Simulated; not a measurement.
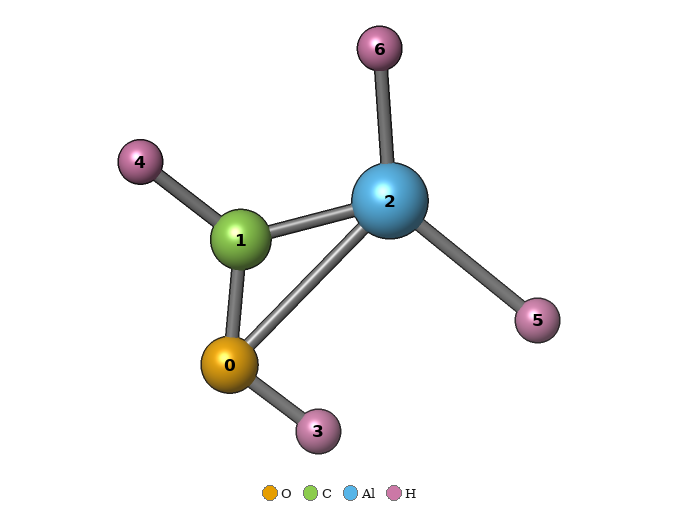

The structure as it stands in the input. Atoms are numbered from 0, in the order of the input.

The calculation was set up as follows.

```yaml
crystal:
  periodic: [false, false, false]
  atoms:
    - {symbol: O, position_ang: [-1.134258, -0.430846, -0.495002]}
    - {symbol: C, position_ang: [0.010285, -0.395833, -0.610464]}
    - {symbol: Al, position_ang: [0.562403, 0.345763, 0.444678]}
    - {symbol: H, position_ang: [-1.616640, 0.023478, 0.278945]}
    - {symbol: H, position_ang: [0.575620, -0.912026, -1.487575]}
    - {symbol: H, position_ang: [-0.319016, 1.103608, 1.743960]}
    - {symbol: H, position_ang: [1.921606, 0.265856, 0.125458]}
basis:
  gaussian: {orbitals: def2-SVPD}
total_charge: -1
hamiltonian: {xc: pbe, dispersion: d4}
relax: {f_tol: 0.03, max_steps: 250}
```

Command:

```sh
dft run in.yaml --threads 2 --pin off --events-out ev --progress --plain --max-ram 4352MiB
```

What the program printed (its end):

```
mean field -9733.44706840 eV, -357.6975821964 hartree, gradient 1.4e-5 eV, S^2 0.000000; 1 other end points of the search recorded, 0 dependent functions left out
the calculation of the forces begins
reference -9733.44711989 eV, -357.6975840887 hartree; 16, 16 occupied and 83, 83 virtual orbitals, 839 factors
Total energy: -9733.56702073 eV, -357.7019903632 hartree
Atom 0 at    -1.582790    -0.640189    -0.751733 Å, force     0.008687    -0.005234     0.003224 eV/Å
Atom 1 at    -0.160092    -0.460874    -0.679568 Å, force    -0.021797     0.013407    -0.004454 eV/Å
Atom 2 at     0.849637     0.469518     0.596551 Å, force     0.005351     0.005412     0.005226 eV/Å
Atom 3 at    -1.946515    -0.176325     0.020230 Å, force     0.000762    -0.000804    -0.002905 eV/Å
Atom 4 at     0.276267    -0.982597    -1.555265 Å, force     0.007277    -0.007536    -0.001221 eV/Å
Atom 5 at     0.090492     1.212454     1.848414 Å, force     0.001542    -0.001378     0.001517 eV/Å
Atom 6 at     2.473003     0.578012     0.521372 Å, force    -0.001821    -0.003868    -0.001388 eV/Å
Dipole moment:    -0.516251    -0.125546    -0.118911 e Å
```

Cost: the calculation behind this (7 atoms in its input) took 15 s on 2 threads of Arm Neoverse V2. The host was shared, and the program was a development build.
